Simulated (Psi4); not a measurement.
**CH$_{5}$Ge: single-point calculation (part 1 of 2)**

System: CH$_{5}$Ge, multiplicity 2.
Method: MP2/def2-SVP, UHF (Psi4 1.11).

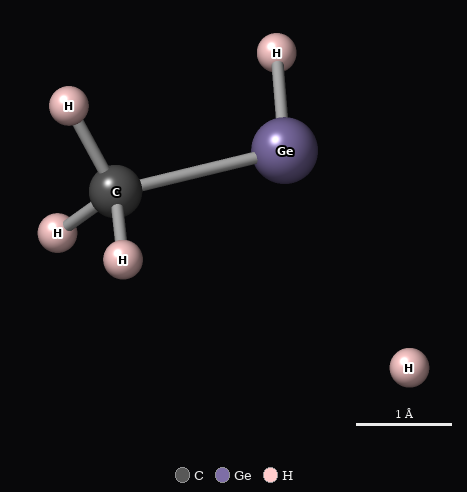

The input geometry (ball-and-stick view, seen at a tilt). Sticks mark near contacts.

Input (ch5ge.dat):
```
memory 1.6 GB

molecule molecule1 {
  0 2
  C     -1.290192    -1.216433     0.319776
  Ge    -0.646592     0.417667     1.189176
  H     -2.195792    -1.573533     0.809976
  H     -0.529492    -1.995233     0.369176
  H     -1.515792    -1.010533    -0.729424
  H     -1.715692     1.533667     1.147376
  H      1.699200     1.333700     0.005300
  units angstrom
  symmetry c1
}

set basis def2-SVP
set reference uhf
set num_frozen_docc 10

set reference uhf
set stability_analysis follow
set max_attempts 5
energy("scf")
set stability_analysis none
set guess read
set guess_mix false

e_tot, wfn = energy("mp2", return_wfn=True)
```

Run on 1 thread of AMD EPYC (Zen 5), 32 GiB of memory available, shared host.

Command:
```bash
psi4 -n 1 ch5ge.dat ch5ge.out
```

The program's output:
```
Psi4 1.11 release

   => Loading Basis Set <=

    Name: DEF2-SVP
    Role: ORBITAL
    Keyword: BASIS

         ---------------------------------------------------------
                                   SCF
                              UHF Reference
                        1 Threads,   1525 MiB Core
         ---------------------------------------------------------

  ==> Geometry <==

    Molecular point group: c1
    Full point group: C1

    Geometry (in Angstrom), charge = 0, multiplicity = 2:

       Center              X                  Y                   Z               Mass
    ------------   -----------------  -----------------  -----------------  -----------------
         C           -0.547340144774    -1.376413916524    -0.706578820168    12.000000000000
         GE           0.096259855226     0.257686083476     0.162821179832    73.921177761000
         H           -1.452940144774    -1.733513916524    -0.216378820168     1.007825032230
         H            0.213359855226    -2.155213916524    -0.657178820168     1.007825032230
         H           -0.772940144774    -1.170513916524    -1.755778820168     1.007825032230
         H           -0.972840144774     1.373686083476     0.121021179832     1.007825032230
         H            2.442051855226     1.173719083476    -1.021054820168     1.007825032230

  Running in c1 symmetry.

  Rotational constants: A =      1.42842  B =      0.29212  C =      0.26428 [cm^-1]
  Rotational constants: A =  42822.80750  B =   8757.55129  C =   7922.79197 [MHz]
  Nuclear repulsion =  101.329716393987582

  Charge       = 0
  Multiplicity = 2
  Electrons    = 43
  Nalpha       = 22
  Nbeta        = 21

  ==> Algorithm <==

  SCF Algorithm Type is DF.
  DIIS enabled.
  MOM disabled.
  Fractional occupation disabled.
  Guess Type is SAD.
  Energy threshold   = 1.00e-06
  Density threshold  = 1.00e-06
  Integral threshold = 1.00e-12

  ==> Primary Basis <==

  Basis Set: DEF2-SVP
    Blend: DEF2-SVP
    Number of shells: 33
    Number of basis functions: 71
    Number of Cartesian functions: 75
    Spherical Harmonics?: true
    Max angular momentum: 2

   => Loading Basis Set <=

    Name: (DEF2-SVP AUX)
    Role: JKFIT
    Keyword: DF_BASIS_SCF

  ==> Integral Setup <==

  DFHelper Memory: AOs need 0.019 GiB; user supplied 1.118 GiB.
  SCF_SUBTYPE=INCORE selected. In-core MEM_DF algorithm will be used.
  Using in-core AOs.

  ==> MemDFJK: Density-Fitted J/K Matrices <==

    J tasked:                   Yes
    K tasked:                   Yes
    wK tasked:                   No
    Memory [MiB]:              1144
    Algorithm:                 Core
    Schwarz Cutoff:           1E-12
    Mask sparsity (%):       0.6745
    Fitting Condition:        1E-10

   => Auxiliary Basis Set <=

  Basis Set: (DEF2-SVP AUX)
    Blend: DEF2-UNIVERSAL-JKFIT
    Number of shells: 115
    Number of basis functions: 431
    Number of Cartesian functions: 560
    Spherical Harmonics?: true
    Max angular momentum: 5

  Minimum eigenvalue in the overlap matrix is 1.2360981716E-02.
  Reciprocal condition number of the overlap matrix is 2.3903373008E-03.
    Using symmetric orthogonalization.

  ==> Pre-Iterations <==

  SCF Guess: Superposition of Atomic Densities via on-the-fly atomic UHF (no occupation information).

   -------------------------
    Irrep   Nso     Nmo
   -------------------------
     A         71      71
   -------------------------
    Total      71      71
   -------------------------

  ==> Iterations <==

                           Total Energy        Delta E     RMS |[F,P]|

   @DF-UHF iter SAD: -2111.04310979603815   -2.11104e+03   0.00000e+00
   @DF-UHF iter   1: -2114.29638791847628   -3.25328e+00   2.97420e-02 ADIIS/DIIS
   @DF-UHF iter   2: -2114.93090264114835   -6.34515e-01   2.66638e-02 ADIIS/DIIS
   @DF-UHF iter   3: -2115.67636889100095   -7.45466e-01   1.58213e-03 ADIIS/DIIS
   @DF-UHF iter   4: -2115.68700520353923   -1.06363e-02   5.73593e-04 ADIIS/DIIS
   @DF-UHF iter   5: -2115.69021545183887   -3.21025e-03   3.32947e-04 ADIIS/DIIS
   @DF-UHF iter   6: -2115.69316709465375   -2.95164e-03   3.59699e-04 ADIIS/DIIS
   @DF-UHF iter   7: -2115.69215041893494    1.01668e-03   3.34957e-04 ADIIS/DIIS
   @DF-UHF iter   8: -2115.68858982588563    3.56059e-03   1.35785e-04 ADIIS/DIIS
   @DF-UHF iter   9: -2115.68878017493535   -1.90349e-04   4.65094e-05 DIIS
   @DF-UHF iter  10: -2115.68878648575401   -6.31082e-06   1.51480e-05 DIIS
   @DF-UHF iter  11: -2115.68878986248956   -3.37674e-06   5.81162e-06 DIIS
   @DF-UHF iter  12: -2115.68879038423302   -5.21743e-07   2.45986e-06 DIIS
   @DF-UHF iter  13: -2115.68879043316792   -4.89349e-08   9.41921e-07 DIIS
  Energy and wave function converged.

    Negative totally symmetric eigenvalue detected: -0.116774
    Wavefunction unstable!
    Lowest UHF->UHF stability eigenvalues:
       A -0.116774

    Rotating orbitals by 0.5 * pi / 2 radians along unstable eigenvector.
    Running SCF again with the rotated orbitals.
   @DF-UHF iter  14: -2115.52311236877222   -2.11552e+03   3.20388e-03 ADIIS/DIIS
   @DF-UHF iter  15: -2115.68126251611011   -1.58150e-01   1.62920e-03 ADIIS/DIIS
   @DF-UHF iter  16: -2115.70944455379367   -2.81820e-02   7.83152e-04 ADIIS/DIIS
   @DF-UHF iter  17: -2115.71464497746183   -5.20042e-03   2.53610e-04 ADIIS/DIIS
   @DF-UHF iter  18: -2115.71569166647714   -1.04669e-03   1.20913e-04 ADIIS/DIIS
   @DF-UHF iter  19: -2115.71598945920368   -2.97793e-04   5.05693e-05 DIIS
   @DF-UHF iter  20: -2115.71603943950640   -4.99803e-05   1.71309e-05 DIIS
   @DF-UHF iter  21: -2115.71604267434986   -3.23484e-06   4.62777e-06 DIIS
   @DF-UHF iter  22: -2115.71604292050279   -2.46153e-07   1.71621e-06 DIIS
   @DF-UHF iter  23: -2115.71604295917859   -3.86758e-08   8.03403e-07 DIIS
    Wavefunction stable under totally symmetric rotations.
    Lowest totally symmetric eigenvalue: 0.141780
    Lowest UHF->UHF stability eigenvalues:
       A 0.141780

    Stability analysis over.

  ==> Post-Iterations <==

   @Spin Contamination Metric:   7.831726754E-01
   @S^2 Expected:                7.500000000E-01
   @S^2 Observed:                1.533172675E+00
   @S   Expected:                5.000000000E-01
   @S   Observed:                5.000000000E-01

    Orbital Energies [Eh]
    ---------------------

    Alpha Occupied:

       1A   -405.203918     2A    -52.130579     3A    -46.233106
       4A    -46.231933     5A    -46.229625     6A    -11.240800
       7A     -7.189989     8A     -5.169765     9A     -5.168061
      10A     -5.161327    11A     -1.638003    12A     -1.637939
      13A     -1.636854    14A     -1.633829    15A     -1.633777
      16A     -0.950813    17A     -0.695875    18A     -0.576498
      19A     -0.575784    20A     -0.464237    21A     -0.376524
      22A     -0.283563

    Alpha Virtual:

      23A      0.085736    24A      0.141342    25A      0.181344
      26A      0.234198    27A      0.250028    28A      0.250653
      29A      0.315142    30A      0.457069    31A      0.500189
      32A      0.501676    33A      0.511406    34A      0.512848
      35A      0.565360    36A      0.631874    37A      0.673868
      38A      0.749797    39A      0.756557    40A      0.805209
      41A      0.850993    42A      0.873699    43A      0.914672
      44A      0.919904    45A      1.064693    46A      1.108283
      47A      1.479671    48A      1.493260    49A      1.745810
      50A      1.751104    51A      1.793501    52A      1.809887
      53A      1.823137    54A      1.846584    55A      2.014898
      56A      2.033641    57A      2.054317    58A      2.147475
      59A      2.247252    60A      2.267423    61A      2.499559
      62A      2.719047    63A      2.724267    64A      2.771471
      65A      2.823178    66A      2.833404    67A      2.909154
      68A      2.987046    69A      3.086410    70A      3.261254
      71A      3.264789

    Beta Occupied:

       1A   -405.199445     2A    -52.128497     3A    -46.229171
       4A    -46.228886     5A    -46.228605     6A    -11.238179
       7A     -7.180454     8A     -5.160652     9A     -5.157712
      10A     -5.155063    11A     -1.634757    12A     -1.631669
      13A     -1.631410    14A     -1.630910    15A     -1.629958
      16A     -0.935587    17A     -0.604365    18A     -0.565779
      19A     -0.563503    20A     -0.469657    21A     -0.434422

    Beta Virtual:

      22A      0.026771    23A      0.096758    24A      0.164822
      25A      0.227084    26A      0.253610    27A      0.254982
      28A      0.263554    29A      0.341504    30A      0.486346
      31A      0.543755    32A      0.551214    33A      0.565777
      34A      0.607956    35A      0.611406    36A      0.658963
      37A      0.668463    38A      0.704378    39A      0.773393
      40A      0.778353    41A      0.873712    42A      0.882569
      43A      0.920953    44A      0.934521    45A      1.079280
      46A      1.124602    47A      1.487325    48A      1.502629
      49A      1.631694    50A      1.637811    51A      1.724458
      52A      1.795227    53A      1.826700    54A      1.858527
      55A      2.018243    56A      2.037512    57A      2.061503
      58A      2.161102    59A      2.253566    60A      2.272611
      61A      2.505441    62A      2.725295    63A      2.732122
      64A      2.798613    65A      2.846750    66A      2.854355
      67A      2.922497    68A      2.999648    69A      3.094890
      70A      3.264227    71A      3.267132

    Final Occupation by Irrep:
              A
    DOCC [    21 ]
    SOCC [     1 ]
    NA   [    22 ]
    NB   [    21 ]

  @DF-UHF Final Energy: -2115.71604295917859

   => Energetics <=

    Nuclear Repulsion Energy =            101.3297163939875816
    One-Electron Energy =               -3150.3901631470121174
    Two-Electron Energy =                 933.3444037938459132
    Total Energy =                      -2115.7160429591785942

  UHF NO Occupations:
  HONO-2 :   20  A 1.9985153
  HONO-1 :   21  A 1.4698852
  HONO-0 :   22  A 1.0000000
  LUNO+0 :   23  A 0.5301148
  LUNO+1 :   24  A 0.0014847
  LUNO+2 :   25  A 0.0001276
  LUNO+3 :   26  A 0.0000951

Computation Completed

Properties will be evaluated at   0.000000,   0.000000,   0.000000 [a0]

Properties computed using the SCF density matrix

 Multipole Moments:

 ------------------------------------------------------------------------------------
     Multipole            Electronic (a.u.)      Nuclear  (a.u.)        Total (a.u.)
 ------------------------------------------------------------------------------------

 L = 1.  Multiply by 2.5417464519 to convert [e a0] to [Debye]
 Dipole X            :          1.1897779           -1.4116901           -0.2219122
 Dipole Y            :          4.3913089           -4.7703593           -0.3790504
 Dipole Z            :          4.8431335           -4.8349876            0.0081458
 Magnitude           :                                                    0.4393069

 ------------------------------------------------------------------------------------

	total time  =          2 seconds =       0.03 minutes

    SCF Algorithm Type (re)set to DF.

   => Loading Basis Set <=

    Name: DEF2-SVP
    Role: ORBITAL
    Keyword: BASIS
```

Time and hardware: the Psi4 run behind this (7 atoms in its input) took 3.3 s on one thread of AMD EPYC 9R45 (Zen 5). The machine was shared, so the time is rough.
